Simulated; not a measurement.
# WF2: magnetic order and moments

Aim, for WF2: find which magnetic order is lowest.

Method: DFT PBE, scalar-relativistic, plane waves, PAW for the base; runs at other levels say so in their headings and inputs.

3 further runs of the same task are left out: 1 for a known fault of the program, 2 that didn't finish.

## (1) Starting point

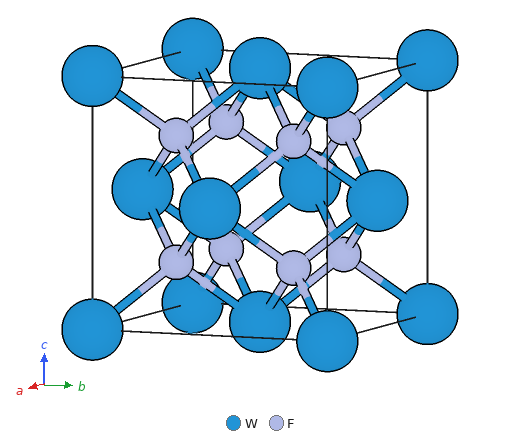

The starting structure, seen slightly off an axis (tungsten blue, fluorine light blue). Atoms on the faces are drawn again on the opposite ones. The cell drawn here is the conventional one.

As a file:

```xyz
3
Lattice="0.0000 2.6233 2.6233 2.6233 0.0000 2.6233 2.6233 2.6233 0.0000" Properties=species:S:1:pos:R:3 pbc="T T T"
W     0.0000    0.0000    0.0000
F     1.3116    1.3116    1.3116
F     3.9349    3.9349    3.9349
```

It is the result of an earlier relaxation at this level (volume 12.03 Å³/atom; gap on the mesh: none (metal)).

The structure is invented: a known structure type filled with these elements, not a reported compound.

## (2) Start: no spin polarisation, with r2SCAN

input.yaml reads:

```yaml
crystal:
  lattice:
    - [0.0, 2.6232727582, 2.6232727582]
    - [2.6232727582, 0.0, 2.6232727582]
    - [2.6232727582, 2.6232727582, 0.0]
  atoms:
    - { symbol: W, position: [0.0, 0.0, 0.0] }
    - { symbol: F, position: [0.25, 0.25, 0.25] }
    - { symbol: F, position: [0.75, 0.75, 0.75] }
basis:
  ecutwfc: 500
kpoints:
  mp_grid: { grid: [14, 14, 14] }
hamiltonian:
  xc: r2scan
scf:
  occupations: { method: gaussian, width: 0.1 }
  lower_state_search: "off"
output:
  forces: true
  stress: true
  eigenvalues: true
  write_density: true
  write_potential: true
  elf: true
  volumetric_format: npy
```

On the command line:

```
$ dft run input.yaml --threads 1 --pin off --max-ram 2560MiB --backend cpu --events-out ev --progress --plain --runs-dir out
```

Output, shortened:

```text
Warning: RAYON_NUM_THREADS=1 ignored (pool sized by the plan → 1); use --threads N
[...]
Pseudopotentials: kind: paw
Pseudopotential: W, paw, valence charge 14, recommended cutoff 500 eV (meta_gga), W.paw
Pseudopotential: F, paw, valence charge 7, recommended cutoff 500 eV (meta_gga), F.paw
Functional definition: r2SCAN
[...]
Crystal: 3 atoms, lattice volume = 36.104 Å³
Basis set: ecut = 500 eV, 941 PW (Γ), exchange–correlation on 120×120×120 points (64 copies of the dense FFT grid, shifted against one another)
Bands: 18, of which v1, the nominal top of the filled ones, is band 14 counted from 1 (13 counted from 0)
Symmetry: 48 space group operations
Space group: Fm-3m (ITA 225), of the structure as read, at distance tolerance 3.3e-5 Å
k-points: 104 of 2744
[...]
SCF iter   1: F=-12012.872118 eV  HF=-12012.793169 eV  |F-HF|=7.89e-2  |Δ(HF+E_count)|=         —  Δρ=2.44e-2  dr2=1.03e-1  dr2_τ=2.48e-1  ethr=1.77e-3  ⟨swp⟩=5.2  Hψ=8245  notcnv=0
[...]
SCF iter   8: F=-12012.900914 eV  HF=-12012.900914 eV  |F-HF|=1.87e-9  |Δ(HF+E_count)|=   7.52e-8  Δρ=4.13e-6  dr2=3.79e-9  dr2_τ=3.81e-10  ethr=3.57e-10  ⟨swp⟩=9.6  Hψ=12550  notcnv=0
[...]
SCF converged after 8 iterations
Free energy (F): -12012.900914 eV
[...]
E sigma→0 (E₀):  -12012.898623 eV
Entropy (-TS):   -0.004583 eV (-1.528 meV/atom)
Fermi energy:    14.093039 eV
[...]
--- Forces (eV/Å), atoms counted from 1 ---
  atom   1  W     -0.00000000     0.00000000    -0.00000000
  atom   2  F      0.00000000    -0.00000000     0.00000000
  atom   3  F      0.00000000    -0.00000000    -0.00000000
[...]
--- Stress (GPa, compression-positive) ---
       -4.723946       0.000000      -0.000000
       -0.000000      -4.723946      -0.000000
       -0.000000      -0.000000      -4.723946
  P = ⅓ Tr σ = -4.7239 GPa (-47.239 kbar)
--- Band table (eV; the first three rows and the last of 104) ---
  k-point 0: bands = ["-62.5699", "-26.2025", "-26.2025", "-26.2025", "-15.4240", "-14.2510", "3.2869", "3.2869", "3.2869", "5.8181", "5.8181", "5.8181", "13.1375", "13.1928", "13.1928", "17.0226", "17.0226", "17.0226"]
[...]
```

Wall time 19 s (1 thread of Intel Xeon at 2.50GHz (Skylake/Cascade Lake), shared host); peak memory 0.49 GiB.

Axes a, b and c in the maps are those of this run's conventional cell (a, b, c = 5.247, 5.247, 5.247 Å).

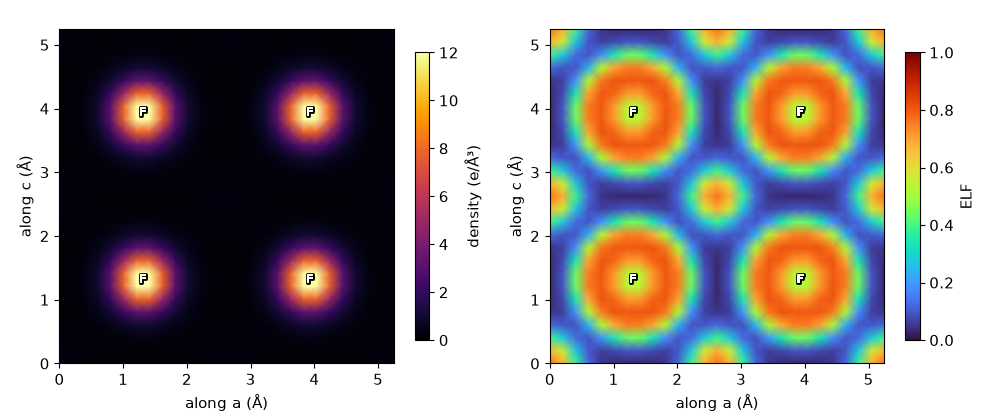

Density (left) and ELF (right) in a lattice plane of the grid's cell (edges 5.25 and 5.25 Å, at 0.250 of the third edge), which holds F. Only atoms in the plane are labelled. Both are smooth fields of the valence electrons: close to the nuclei they are not physical.

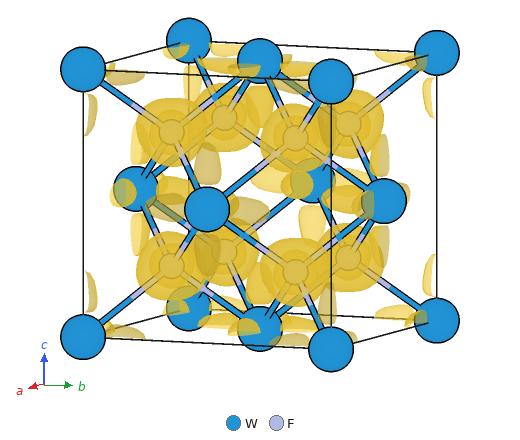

Surface of ELF = 0.78, drawn in one cell.

Maxima of ELF outside the ion cores: 0.84 in the shell around F, 0.7 Å from F.

Read-out: -4004.2995 eV/atom at zero smearing, pressure -4.72 GPa and no gap on the mesh.

## (3) Start: large parallel starting moments, with r2SCAN

input.yaml, as its differences from that of step 2:

```diff
@@ -6,3 +6,3 @@
   atoms:
-    - { symbol: W, position: [0.0, 0.0, 0.0] }
+    - { symbol: W, position: [0.0, 0.0, 0.0], spin: 2.5 }
     - { symbol: F, position: [0.25, 0.25, 0.25] }
@@ -22,5 +22,4 @@
   eigenvalues: true
-  write_density: true
-  write_potential: true
-  elf: true
-  volumetric_format: npy
+  populations: true
+magnetization:
+  spin_polarized: true
```

On the command line:

```
$ dft run input.yaml --threads 1 --pin off --max-ram 2560MiB --backend cpu --events-out ev --progress --plain --runs-dir out
```

Output, shortened:

```text
Warning: RAYON_NUM_THREADS=1 ignored (pool sized by the plan → 1); use --threads N
[...]
[... 4 set-up lines as earlier in the session ...]
[...]
Crystal: 3 atoms, lattice volume = 36.104 Å³
Basis set: ecut = 500 eV, 941 PW (Γ), exchange–correlation on 120×120×120 points (64 copies of the dense FFT grid, shifted against one another)
Bands: 20, of which v1, the nominal top of the filled ones, is band 14 counted from 1 (13 counted from 0)
[... 2 set-up lines as earlier in the session ...]
Magnetic group: BNS 225.116 (UNI 1618), of the structure as read, at distance tolerance 3.3e-5 Å
k-points: 104 of 2744
[...]
Starting moments: Σ|m| = 2.5 μB on 1 of 3 sites
[...]
WARN: the starting moments were not kept: the SCF closed with an absolute magnetisation of 7.1e-6 μB, where they sum to 2.5 μB in size (1 site). That is at most 0.1 of that sum. Measured as dr2_m measures the in/out step, that magnetisation stands 1.3e-11 eV from none, at or under the [...]
Free energy (F): -12012.900914 eV
[...]
E sigma→0 (E₀):  -12012.898623 eV
Entropy (-TS):   -0.004583 eV (-1.528 meV/atom)
Fermi energy:    14.093062 eV
[...]
--- Forces (eV/Å), atoms counted from 1 ---
  atom   1  W     -0.00000000     0.00000000     0.00000000
  atom   2  F      0.00000000     0.00000000     0.00000000
  atom   3  F      0.00000000    -0.00000000     0.00000000
[...]
--- Stress (GPa, compression-positive) ---
       -4.723864       0.000000       0.000000
        0.000000      -4.723864      -0.000000
        0.000000       0.000000      -4.723864
  P = ⅓ Tr σ = -4.7239 GPa (-47.239 kbar)
--- Band table (eV; the first three rows and the last of 208) ---
  k-point 0 ↑: bands = ["-62.5698", "-26.2025", "-26.2025", "-26.2025", "-15.4239", "-14.2509", "3.2869", "3.2869", "3.2869", "5.8182", "5.8182", "5.8182", "13.1375", "13.1928", "13.1928", "17.0226", "17.0226", "17.0226", "24.2305", "24.2305"]
[...]
--- Löwdin populations: 3 sites ---
  site symbol       q [e]    m [muB]
     0      W     13.0680    -0.0000
     1      F      7.4359    -0.0000
     2      F      7.4359    -0.0000
  spilling = 0.002148 (of n_electrons = 28.000000)
```

Run time: 80 s. Hardware: 1 thread of Intel Xeon at 2.50GHz (Skylake/Cascade Lake), shared host; peak memory 0.56 GiB.

Result: -4004.2995 eV/atom at zero smearing, pressure -4.72 GPa and no gap on the mesh. The moments have vanished. The log warns that the starting moments were lost; that the state wasn't tested for a lower one.

## (4) Which state is lowest with r2SCAN

All runs keep the base geometry. Energies are extrapolated to zero smearing. Site moments are spin moments in atom-centred spheres that scale with the neighbour distance.

```tsv
start	ends	energy above the lowest (meV/atom)	site moments (μB)	gap on the mesh (eV)	pressure (GPa)	CPU time
no spin	non-magnetic (imposed)	0.00	none	metal	-4.7	19 s
large parallel starting moments	non-magnetic	0.00	none over 0.05	metal	-4.7	80 s
```

## (5) What came out

| quantity | value |
| --- | --- |
| magnetic state with r2SCAN | non-magnetic from all starts in the table |

In words: All starts in the table with r2SCAN end without moments: as far as tried, the cell is non-magnetic at this level. The runs treat W without spin-orbit coupling. A spin-polarised run here lost its starting moments, which speaks against magnetism, though one start doesn't rule it out.
